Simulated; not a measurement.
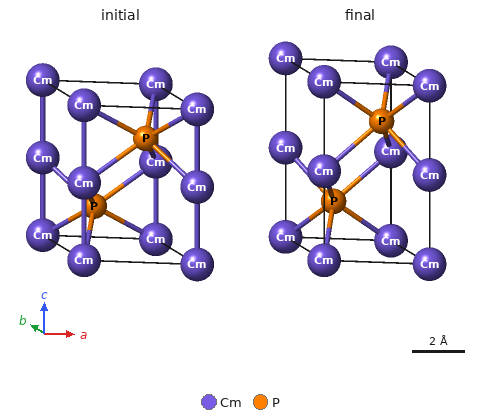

The structure of solid CmP (built on the NiAs type) (coarse preliminary run) before (left) and after (right) a relaxation, at one scale.

A ball-and-stick model of the cell of the calculation, seen from a free direction.

Method: DFT PBEsol, scalar-relativistic, plane waves, PAW. Set-up: plane-wave cutoff 420 eV; k-point mesh 6 × 6 × 4; occupations gaussian; smearing width 0.05 eV; collinear spin; cell relaxed at fixed volume; force threshold 0.04 eV/Å; at most 40 steps.

Question: What changed between the two?

Answer: No atom moves by more than 0.005 Å relative to the cell. The drawn cell changes at constant volume: a = b 4.474 → 4.171 Å (−6.8 %), c 6.236 → 7.177 Å (+15.1 %). Among the contacts that change: Cm–Cm 3.118 → 3.588 Å, Cm–P 3.017 → 3.003 Å. Bond angles that change, for instance: Cm–P–Cm 62.2° → 73.4°, P–Cm–P 84.3° → 92.0°, Cm–P–Cm 95.7° → 88.0°. The space group stays P6_3/mmc (No. 194). The energy falls by 273 meV per atom in 3 accepted moves (4 points after the start). All forces vanish by symmetry, so only the cell relaxes. Pressure: −7.27 GPa at the start and −8.42 GPa at the end. At 1 point the geometry stayed and the basis and grid were re-selected for the new cell (energy shift of 5.3 meV per atom at most each time). The run may lie on a higher electronic state than the lowest, so the end point isn't shown to be the ground-state structure. The run took of the order of 60 core-seconds on a shared host.
